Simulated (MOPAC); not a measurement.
**C3H6O3 (methoxymethyl formate) at PM6-D3**

What is the adiabatic ionisation energy of C3H6O3 (methoxymethyl formate) at PM6-D3? 

The results are computed with MOPAC 23.2.5.

6 further runs of the same task are left out: 1 that didn't finish, 5 set aside as unsound or not needed.

## 1. The structure to begin with

The species is C3H6O3 (12 atoms), meant as a singlet with charge 0. As SMILES, `COCOC=O`. All atoms were displaced at random from a relaxed shape. The run starts from this shape.

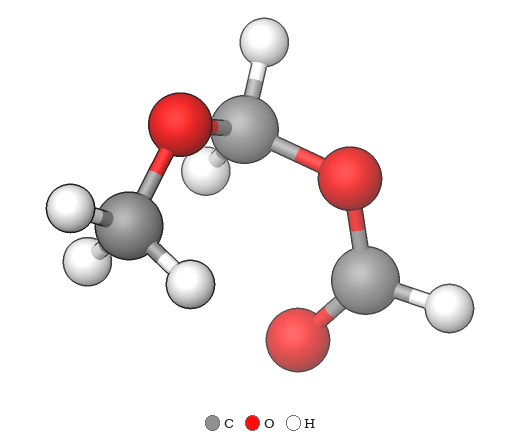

Viewed from a chosen angle; carbon grey, oxygen red, hydrogen white.

## 2. A geometry optimisation at PM6-D3

The input, input.mop:

```
PM6-D3 CYCLES=300 PRECISE GRADIENTS EF DISP GNORM=0.05 AUX(PRECISION=9) THREADS=1
optimise of C3H6O3

C     -0.590973 +1    -1.515868 +1    -0.217284 +1
O      0.667120 +1    -1.053995 +1    -0.673392 +1
C      1.103012 +1     0.075760 +1    -0.064152 +1
O      0.472373 +1     1.258055 +1    -0.565806 +1
C     -0.462557 +1     1.809746 +1     0.163436 +1
O     -0.873851 +1     1.415723 +1     1.253504 +1
H     -0.751073 +1    -2.494589 +1    -0.654863 +1
H     -1.379887 +1    -0.841096 +1    -0.548132 +1
H     -0.617755 +1    -1.573396 +1     0.861066 +1
H      2.172856 +1     0.197442 +1    -0.352941 +1
H      1.012817 +1     0.063035 +1     1.022959 +1
H     -0.868648 +1     2.703441 +1    -0.334477 +1
```

The run is started by

```console
$ mopac input.mop
```

input.out:

```text
MOPAC v23.2.5
PM6-D3 CALCULATION RESULTS

 *  PM6-D3     - CORRECT DISPERSION USING D3 METHOD
 *  PRECISE    - TIGHTER CRITERIA TO BE USED
 *  EF         - USE EF ROUTINE FOR MINIMUM SEARCH
 *  THREADS=1  - MULTI-THREADING NOT USED
 *  CYCLES=    - DO A MAXIMUM OF 300 STEPS
 *  GNORM      - EXIT WHEN GRADIENT NORM DROPS BELOW 0.050
 *  AUX        - OUTPUT AUXILIARY INFORMATION
 *  GRADIENTS  - ALL GRADIENTS TO BE PRINTED
 *  DISP       - PRINT DISPERSION AND HYDROGEN BOND ENERGIES
PM6-D3 CYCLES=300 PRECISE GRADIENTS EF DISP GNORM=0.05 AUX(PRECISION=9) THREADS=1
 optimise of C3H6O3

   ATOM   CHEMICAL          X               Y               Z
  NUMBER   SYMBOL      (ANGSTROMS)     (ANGSTROMS)     (ANGSTROMS)

     1       C         -0.59097300  *  -1.51586800  *  -0.21728400  *
     2       O          0.66712000  *  -1.05399500  *  -0.67339200  *
     3       C          1.10301200  *   0.07576000  *  -0.06415200  *
     4       O          0.47237300  *   1.25805500  *  -0.56580600  *
     5       C         -0.46255700  *   1.80974600  *   0.16343600  *
     6       O         -0.87385100  *   1.41572300  *   1.25350400  *
     7       H         -0.75107300  *  -2.49458900  *  -0.65486300  *
     8       H         -1.37988700  *  -0.84109600  *  -0.54813200  *
     9       H         -0.61775500  *  -1.57339600  *   0.86106600  *
    10       H          2.17285600  *   0.19744200  *  -0.35294100  *
    11       H          1.01281700  *   0.06303500  *   1.02295900  *
    12       H         -0.86864800  *   2.70344100  *  -0.33447700  *

          CARTESIAN COORDINATES

    NO.       ATOM           X           Y           Z

     1         C         -0.5910     -1.5159     -0.2173
     2         O          0.6671     -1.0540     -0.6734
     3         C          1.1030      0.0758     -0.0642
     4         O          0.4724      1.2581     -0.5658
     5         C         -0.4626      1.8097      0.1634
     6         O         -0.8739      1.4157      1.2535
     7         H         -0.7511     -2.4946     -0.6549
     8         H         -1.3799     -0.8411     -0.5481
     9         H         -0.6178     -1.5734      0.8611
    10         H          2.1729      0.1974     -0.3529
    11         H          1.0128      0.0630      1.0230
    12         H         -0.8686      2.7034     -0.3345

           Empirical Formula: C3 H6 O3  =    12 atoms

      MOLECULAR POINT GROUP   :   C1

      RHF CALCULATION, NO. OF DOUBLY OCCUPIED LEVELS = 18

          Geometry optimization using EF

          DIAGONAL MATRIX USED AS START HESSIAN

 CYCLE:     1 TIME:   0.008 TIME LEFT:  2.00D  GRAD.:   129.821 HEAT: -123.6835
 CYCLE:     2 TIME:   0.008 TIME LEFT:  2.00D  GRAD.:   147.172 HEAT: -126.1105
 CYCLE:     3 TIME:   0.008 TIME LEFT:  2.00D  GRAD.:    58.582 HEAT: -128.4629
 CYCLE:     4 TIME:   0.008 TIME LEFT:  2.00D  GRAD.:    32.199 HEAT: -129.3338
 CYCLE:     5 TIME:   0.008 TIME LEFT:  2.00D  GRAD.:    34.164 HEAT: -129.5283
 CYCLE:     6 TIME:   0.000 TIME LEFT:  2.00D  GRAD.:    33.579 HEAT: -129.5395
 CYCLE:     7 TIME:   0.008 TIME LEFT:  2.00D  GRAD.:    18.008 HEAT: -129.8132
 CYCLE:     8 TIME:   0.008 TIME LEFT:  2.00D  GRAD.:    14.311 HEAT: -129.8915
 CYCLE:     9 TIME:   0.000 TIME LEFT:  2.00D  GRAD.:     9.582 HEAT: -129.9460
 CYCLE:    10 TIME:   0.008 TIME LEFT:  2.00D  GRAD.:    10.286 HEAT: -129.9731
 CYCLE:    11 TIME:   0.000 TIME LEFT:  2.00D  GRAD.:     5.479 HEAT: -130.0216
 CYCLE:    12 TIME:   0.008 TIME LEFT:  2.00D  GRAD.:     7.423 HEAT: -130.0605
 CYCLE:    13 TIME:   0.000 TIME LEFT:  2.00D  GRAD.:     6.398 HEAT: -130.1177
 CYCLE:    14 TIME:   0.008 TIME LEFT:  2.00D  GRAD.:     4.243 HEAT: -130.1711
 CYCLE:    15 TIME:   0.000 TIME LEFT:  2.00D  GRAD.:     3.526 HEAT: -130.1874
 CYCLE:    16 TIME:   0.008 TIME LEFT:  2.00D  GRAD.:     4.379 HEAT: -130.2068
 CYCLE:    17 TIME:   0.000 TIME LEFT:  2.00D  GRAD.:     3.203 HEAT: -130.2326
 CYCLE:    18 TIME:   0.008 TIME LEFT:  2.00D  GRAD.:     2.275 HEAT: -130.2447
 CYCLE:    19 TIME:   0.008 TIME LEFT:  2.00D  GRAD.:     1.995 HEAT: -130.2520
 CYCLE:    20 TIME:   0.000 TIME LEFT:  2.00D  GRAD.:     2.611 HEAT: -130.2638
 CYCLE:    21 TIME:   0.008 TIME LEFT:  2.00D  GRAD.:     4.802 HEAT: -130.3025
 CYCLE:    22 TIME:   0.000 TIME LEFT:  2.00D  GRAD.:     6.668 HEAT: -130.3511
 CYCLE:    23 TIME:   0.008 TIME LEFT:  2.00D  GRAD.:     6.513 HEAT: -130.4070
 CYCLE:    24 TIME:   0.000 TIME LEFT:  2.00D  GRAD.:     3.930 HEAT: -130.4517
 CYCLE:    25 TIME:   0.008 TIME LEFT:  2.00D  GRAD.:     2.523 HEAT: -130.4654
 CYCLE:    26 TIME:   0.000 TIME LEFT:  2.00D  GRAD.:     2.023 HEAT: -130.4756
 CYCLE:    27 TIME:   0.008 TIME LEFT:  2.00D  GRAD.:     1.748 HEAT: -130.4816
 CYCLE:    28 TIME:   0.000 TIME LEFT:  2.00D  GRAD.:     2.003 HEAT: -130.4869
 CYCLE:    29 TIME:   0.008 TIME LEFT:  2.00D  GRAD.:     1.666 HEAT: -130.4934
 CYCLE:    30 TIME:   0.008 TIME LEFT:  2.00D  GRAD.:     1.700 HEAT: -130.5022
 CYCLE:    31 TIME:   0.000 TIME LEFT:  2.00D  GRAD.:     2.047 HEAT: -130.5121
 CYCLE:    32 TIME:   0.008 TIME LEFT:  2.00D  GRAD.:     1.843 HEAT: -130.5220
 CYCLE:    33 TIME:   0.000 TIME LEFT:  2.00D  GRAD.:     1.458 HEAT: -130.5296
 CYCLE:    34 TIME:   0.008 TIME LEFT:  2.00D  GRAD.:     1.214 HEAT: -130.5340
 CYCLE:    35 TIME:   0.008 TIME LEFT:  2.00D  GRAD.:     1.047 HEAT: -130.5369
 CYCLE:    36 TIME:   0.000 TIME LEFT:  2.00D  GRAD.:     1.094 HEAT: -130.5394
 CYCLE:    37 TIME:   0.008 TIME LEFT:  2.00D  GRAD.:     1.196 HEAT: -130.5428
 CYCLE:    38 TIME:   0.000 TIME LEFT:  2.00D  GRAD.:     1.615 HEAT: -130.5486
 CYCLE:    39 TIME:   0.008 TIME LEFT:  2.00D  GRAD.:     2.408 HEAT: -130.5583
 CYCLE:    40 TIME:   0.000 TIME LEFT:  2.00D  GRAD.:     2.863 HEAT: -130.5713
 CYCLE:    41 TIME:   0.008 TIME LEFT:  2.00D  GRAD.:     2.733 HEAT: -130.5874
 CYCLE:    42 TIME:   0.008 TIME LEFT:  2.00D  GRAD.:     2.025 HEAT: -130.5943
 CYCLE:    43 TIME:   0.000 TIME LEFT:  2.00D  GRAD.:     1.583 HEAT: -130.6013
 CYCLE:    44 TIME:   0.008 TIME LEFT:  2.00D  GRAD.:     2.169 HEAT: -130.6060
 CYCLE:    45 TIME:   0.000 TIME LEFT:  2.00D  GRAD.:     1.736 HEAT: -130.6121
 CYCLE:    46 TIME:   0.008 TIME LEFT:  2.00D  GRAD.:     2.099 HEAT: -130.6216
 CYCLE:    47 TIME:   0.000 TIME LEFT:  2.00D  GRAD.:     1.506 HEAT: -130.6264
 CYCLE:    48 TIME:   0.008 TIME LEFT:  2.00D  GRAD.:     3.410 HEAT: -130.6336
 CYCLE:    49 TIME:   0.000 TIME LEFT:  2.00D  GRAD.:     1.804 HEAT: -130.6372
 CYCLE:    50 TIME:   0.008 TIME LEFT:  2.00D  GRAD.:     0.844 HEAT: -130.6405
 CYCLE:    51 TIME:   0.016 TIME LEFT:  2.00D  GRAD.:     0.937 HEAT: -130.6427
 CYCLE:    52 TIME:   0.000 TIME LEFT:  2.00D  GRAD.:     3.280 HEAT: -130.6481
 CYCLE:    53 TIME:   0.008 TIME LEFT:  2.00D  GRAD.:     1.823 HEAT: -130.6560
 CYCLE:    54 TIME:   0.008 TIME LEFT:  2.00D  GRAD.:     3.117 HEAT: -130.6787
 CYCLE:    55 TIME:   0.000 TIME LEFT:  2.00D  GRAD.:     4.828 HEAT: -130.7059
 CYCLE:    56 TIME:   0.008 TIME LEFT:  2.00D  GRAD.:     3.791 HEAT: -130.7357
 CYCLE:    57 TIME:   0.008 TIME LEFT:  2.00D  GRAD.:     4.499 HEAT: -130.7483
 CYCLE:    58 TIME:   0.000 TIME LEFT:  2.00D  GRAD.:     5.122 HEAT: -130.7484
 CYCLE:    59 TIME:   0.008 TIME LEFT:  2.00D  GRAD.:     1.011 HEAT: -130.7580
 CYCLE:    60 TIME:   0.000 TIME LEFT:  2.00D  GRAD.:     1.193 HEAT: -130.7600
 CYCLE:    61 TIME:   0.008 TIME LEFT:  2.00D  GRAD.:     1.472 HEAT: -130.7614
 CYCLE:    62 TIME:   0.000 TIME LEFT:  2.00D  GRAD.:     1.620 HEAT: -130.7640
 CYCLE:    63 TIME:   0.008 TIME LEFT:  2.00D  GRAD.:     1.313 HEAT: -130.7664
 CYCLE:    64 TIME:   0.008 TIME LEFT:  2.00D  GRAD.:     1.100 HEAT: -130.7721
 CYCLE:    65 TIME:   0.000 TIME LEFT:  2.00D  GRAD.:     0.615 HEAT: -130.7729
 CYCLE:    66 TIME:   0.008 TIME LEFT:  2.00D  GRAD.:     0.491 HEAT: -130.7738
 CYCLE:    67 TIME:   0.000 TIME LEFT:  2.00D  GRAD.:     0.550 HEAT: -130.7745
 CYCLE:    68 TIME:   0.008 TIME LEFT:  2.00D  GRAD.:     0.356 HEAT: -130.7747
 CYCLE:    69 TIME:   0.000 TIME LEFT:  2.00D  GRAD.:     0.248 HEAT: -130.7748
 CYCLE:    70 TIME:   0.008 TIME LEFT:  2.00D  GRAD.:     0.143 HEAT: -130.7749
 CYCLE:    71 TIME:   0.000 TIME LEFT:  2.00D  GRAD.:     0.059 HEAT: -130.7750
 CYCLE:    72 TIME:   0.008 TIME LEFT:  2.00D  GRAD.:     0.032 HEAT: -130.7750

     GRADIENT =  0.03241 IS LESS THAN CUTOFF =  0.05000

 -------------------------------------------------------------------------------
 PM6-D3 CYCLES=300 PRECISE GRADIENTS EF DISP GNORM=0.05 AUX(PRECISION=9) THREADS=1
 optimise of C3H6O3

     GEOMETRY OPTIMISED USING EIGENVECTOR FOLLOWING (EF).
     SCF FIELD WAS ACHIEVED

                              PM6-D3 CALCULATION

          FINAL HEAT OF FORMATION =       -130.77498 KCAL/MOL =    -547.16250 KJ/MOL

          TOTAL ENERGY            =     -30521.72073 KCAL/MOL = ELECTRONIC ENERGY + CORE-CORE REPULSION
          ENERGY OF ATOMS         =      30393.89255 KCAL/MOL
                              SUM =       -127.82818 KCAL/MOL
          DISPERSION ENERGY       =         -2.72135 KCAL/MOL
          H-BOND ENERGY           =         -0.22544 KCAL/MOL
                              SUM =       -130.77498 KCAL/MOL = FINAL HEAT OF FORMATION

          TOTAL ENERGY            =      -1323.54708 EV
          ELECTRONIC ENERGY       =      -4615.58292 EV
          CORE-CORE REPULSION     =       3292.03584 EV
          COSMO AREA              =        120.37 SQUARE ANGSTROMS
          COSMO VOLUME            =        108.06 CUBIC ANGSTROMS

          GRADIENT NORM           =          0.03241          =       0.00936 PER ATOM
          IONIZATION POTENTIAL    =         10.745256 EV
          HOMO LUMO ENERGIES (EV) =        -10.745  0.289
          NO. OF FILLED LEVELS    =         18
          MOLECULAR WEIGHT        =         90.0786         POINT GROUP:  C1

          MOLECULAR DIMENSIONS (Angstroms)

            Atom       Atom       Distance
            H    12    H     9     5.06749
            H    10    O     6     3.63207
            H    11    H     7     3.17986

          SCF CALCULATIONS        =         77

          WALL-CLOCK TIME         =      0.359 SECONDS
          COMPUTATION TIME        =      0.278 SECONDS

       FINAL  POINT  AND  DERIVATIVES

   PARAMETER     ATOM    TYPE            VALUE        GRADIENT
      1          1  C    CARTESIAN X    -0.597416     -0.007225  KCAL/ANGSTROM
      2          1  C    CARTESIAN Y    -1.542106      0.014933  KCAL/ANGSTROM
      3          1  C    CARTESIAN Z    -0.072900      0.010203  KCAL/ANGSTROM
      4          2  O    CARTESIAN X     0.563261      0.002356  KCAL/ANGSTROM
      5          2  O    CARTESIAN Y    -0.970899      0.001164  KCAL/ANGSTROM
      6          2  O    CARTESIAN Z    -0.723676      0.004315  KCAL/ANGSTROM
      7          3  C    CARTESIAN X     1.197376     -0.003898  KCAL/ANGSTROM
      8          3  C    CARTESIAN Y     0.072636     -0.001272  KCAL/ANGSTROM
      9          3  C    CARTESIAN Z    -0.035436     -0.001426  KCAL/ANGSTROM
     10          4  O    CARTESIAN X     0.613013      0.001247  KCAL/ANGSTROM
     11          4  O    CARTESIAN Y     1.335000      0.001803  KCAL/ANGSTROM
     12          4  O    CARTESIAN Z    -0.487100      0.008222  KCAL/ANGSTROM
     13          5  C    CARTESIAN X    -0.501075      0.001905  KCAL/ANGSTROM
     14          5  C    CARTESIAN Y     1.847547     -0.002391  KCAL/ANGSTROM
     15          5  C    CARTESIAN Z     0.110352     -0.002519  KCAL/ANGSTROM
     16          6  O    CARTESIAN X    -1.061388      0.006783  KCAL/ANGSTROM
     17          6  O    CARTESIAN Y     1.300567      0.001690  KCAL/ANGSTROM
     18          6  O    CARTESIAN Z     1.030885     -0.007570  KCAL/ANGSTROM
     19          7  H    CARTESIAN X    -1.006263     -0.003170  KCAL/ANGSTROM
     20          7  H    CARTESIAN Y    -2.198565     -0.012451  KCAL/ANGSTROM
     21          7  H    CARTESIAN Z    -0.850121     -0.006974  KCAL/ANGSTROM
     22          8  H    CARTESIAN X    -1.315968      0.008203  KCAL/ANGSTROM
     23          8  H    CARTESIAN Y    -0.761566     -0.001786  KCAL/ANGSTROM
     24          8  H    CARTESIAN Z     0.204794     -0.003144  KCAL/ANGSTROM
     25          9  H    CARTESIAN X    -0.281944      0.003054  KCAL/ANGSTROM
     26          9  H    CARTESIAN Y    -2.114827     -0.003910  KCAL/ANGSTROM
     27          9  H    CARTESIAN Z     0.803556     -0.001414  KCAL/ANGSTROM
     28         10  H    CARTESIAN X     2.211754     -0.004958  KCAL/ANGSTROM
     29         10  H    CARTESIAN Y     0.127489      0.000010  KCAL/ANGSTROM
     30         10  H    CARTESIAN Z    -0.472638      0.000436  KCAL/ANGSTROM
     31         11  H    CARTESIAN X     1.131081      0.002033  KCAL/ANGSTROM
     32         11  H    CARTESIAN Y     0.006180     -0.003246  KCAL/ANGSTROM
     33         11  H    CARTESIAN Z     1.059757     -0.001203  KCAL/ANGSTROM
     34         12  H    CARTESIAN X    -0.740247     -0.006330  KCAL/ANGSTROM
     35         12  H    CARTESIAN Y     2.788161      0.005457  KCAL/ANGSTROM
     36         12  H    CARTESIAN Z    -0.392313      0.001074  KCAL/ANGSTROM

   ATOM   CHEMICAL          X               Y               Z
  NUMBER   SYMBOL      (ANGSTROMS)     (ANGSTROMS)     (ANGSTROMS)

     1       C         -0.59741555  *  -1.54210555  *  -0.07290024  *
     2       O          0.56326053  *  -0.97089931  *  -0.72367619  *
     3       C          1.19737629  *   0.07263587  *  -0.03543617  *
     4       O          0.61301293  *   1.33499972  *  -0.48710013  *
     5       C         -0.50107523  *   1.84754708  *   0.11035189  *
     6       O         -1.06138830  *   1.30056731  *   1.03088473  *
     7       H         -1.00626342  *  -2.19856454  *  -0.85012149  *
     8       H         -1.31596831  *  -0.76156589  *   0.20479396  *
     9       H         -0.28194404  *  -2.11482682  *   0.80355582  *
    10       H          2.21175448  *   0.12748901  *  -0.47263751  *
    11       H          1.13108138  *   0.00618037  *   1.05975695  *
    12       H         -0.74024676  *   2.78816085  *  -0.39231321  *

                             CARTESIAN COORDINATES

   1    C       -0.597415549    -1.542105547    -0.072900238
   2    O        0.563260527    -0.970899307    -0.723676185
   3    C        1.197376286     0.072635870    -0.035436167
   4    O        0.613012930     1.334999720    -0.487100132
   5    C       -0.501075229     1.847547075     0.110351892
   6    O       -1.061388305     1.300567308     1.030884728
   7    H       -1.006263420    -2.198564539    -0.850121493
   8    H       -1.315968310    -0.761565885     0.204793964
   9    H       -0.281944038    -2.114826815     0.803555819
  10    H        2.211754477     0.127489012    -0.472637508
  11    H        1.131081377     0.006180366     1.059756947
  12    H       -0.740246760     2.788160855    -0.392313210

           Empirical Formula: C3 H6 O3  =    12 atoms

      MOLECULAR POINT GROUP   :   C1

                  EIGENVALUES
 -32.40707 -30.88731 -30.12220 -26.57848 -24.59188 -22.28659 -18.62684 -17.95042
 -17.44870 -16.28363 -15.52276 -15.33192 -14.05912 -13.25572 -12.91623 -11.75286
 -11.32804 -10.74526   0.28878   1.21231   1.67833   3.16160   3.64264   3.77650
   4.54426   4.67407   5.00764   5.29310   5.42989   5.80525

              NET ATOMIC CHARGES AND DIPOLE CONTRIBUTIONS

  ATOM NO.   TYPE          CHARGE      No. of ELECS.   s-Pop       p-Pop
    1          C          -0.201132        4.2011     1.10529     3.09584
    2          O          -0.410570        6.4106     1.85040     4.56017
    3          C           0.212068        3.7879     1.12296     2.66497
    4          O          -0.489559        6.4896     1.84433     4.64523
    5          C           0.516152        3.4838     1.12854     2.35531
    6          O          -0.509910        6.5099     1.85153     4.65838
    7          H           0.158320        0.8417     0.84168
    8          H           0.156087        0.8439     0.84391
    9          H           0.133297        0.8667     0.86670
   10          H           0.158984        0.8410     0.84102
   11          H           0.126929        0.8731     0.87307
   12          H           0.149335        0.8507     0.85066
 DIPOLE           X         Y         Z       TOTAL
 POINT-CHG.     0.517     0.238     0.381     0.685
 HYBRID        -0.050    -0.094    -0.049     0.117
 SUM            0.467     0.145     0.332     0.591

          ATOMIC ORBITAL ELECTRON POPULATIONS

     Atom    s        px        py        pz
    1  C   1.10529   0.91780   1.08627   1.09178
    2  O   1.85040   1.48161   1.53429   1.54427
    3  C   1.12296   0.94634   0.70468   1.01396
    4  O   1.84433   1.50277   1.47992   1.66254
    5  C   1.12854   0.73098   0.86424   0.76009
    6  O   1.85153   1.60593   1.66515   1.38730
    7  H   0.84168
    8  H   0.84391
    9  H   0.86670
   10  H   0.84102
   11  H   0.87307
   12  H   0.85066

 *                    *
 * JOB ENDED NORMALLY *
 *                    *

 TOTAL JOB TIME:             0.36 SECONDS

 == MOPAC DONE ==
```

Run time: 0.41 s. Hardware: 1 thread of AMD EPYC 7R43 (Zen 3), shared host.

The path in brief:

| step | energy from the first frame kept (eV) | largest force (eV/Å) |
| --- | --- | --- |
| 0 | 0.0000 | 3.7490 |
| 3 | -0.2450 | 0.9419 |
| 6 | -0.2658 | 0.3655 |
| 9 | -0.2727 | 0.2508 |
| 12 | -0.2790 | 0.1251 |
| 15 | -0.2829 | 0.0952 |
| 18 | -0.2848 | 0.0391 |
| 21 | -0.2891 | 0.1502 |
| 24 | -0.2941 | 0.0461 |
| 27 | -0.2950 | 0.0412 |
| 30 | -0.2961 | 0.0559 |
| 33 | -0.2971 | 0.0274 |
| 36 | -0.2974 | 0.0272 |
| 39 | -0.2987 | 0.0568 |
| 42 | -0.3000 | 0.0299 |
| 45 | -0.3009 | 0.0446 |
| 48 | -0.3015 | 0.0434 |
| 51 | -0.3020 | 0.0799 |
| 54 | -0.3045 | 0.1370 |
| 57 | -0.3064 | 0.1005 |
| 60 | -0.3069 | 0.0391 |
| 63 | -0.3074 | 0.0247 |
| 66 | -0.3075 | 0.0140 |
| 69 | -0.3075 | 0.0033 |
| 71 | -0.3075 | 0.0008 |

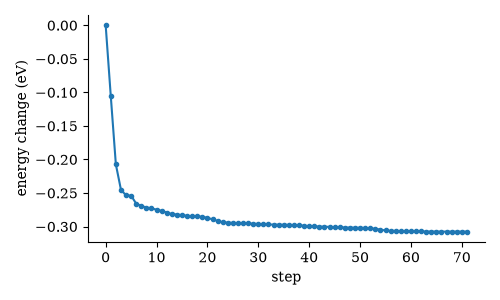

Energy along the run.

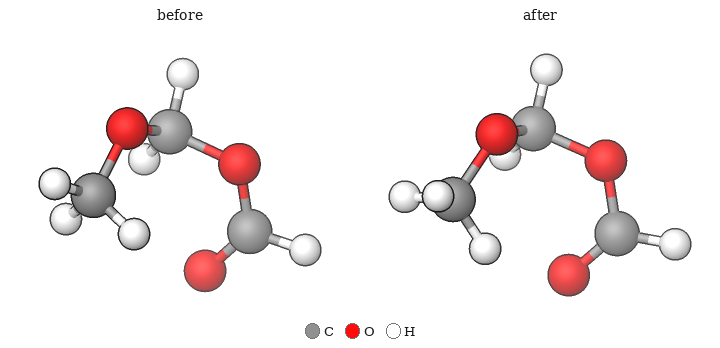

Before and after, at one scale.

After the run. Bond lengths: C1–O2 1.448 Å, O2–C3 1.402 Å, C3–O4 1.463 Å, O4–C5 1.364 Å, C5–O6 1.209 Å, C1–H7 1.096 Å, C1–H8 1.097 Å, C1–H9 1.093 Å, C3–H10 1.106 Å, C3–H11 1.099 Å, C5–H12 1.093 Å. Some angles: C1–O2–C3 115.8°, O2–C3–O4 108.1°, C3–O4–C5 121.0°, O4–C5–O6 122.8°, O2–C1–H7 102.5°, O2–C1–H8 111.0°, O2–C1–H9 109.6°, O2–C3–H10 104.9°, O2–C3–H11 114.6°, O4–C3–H10 101.6°.

[end of part 1 of 2]
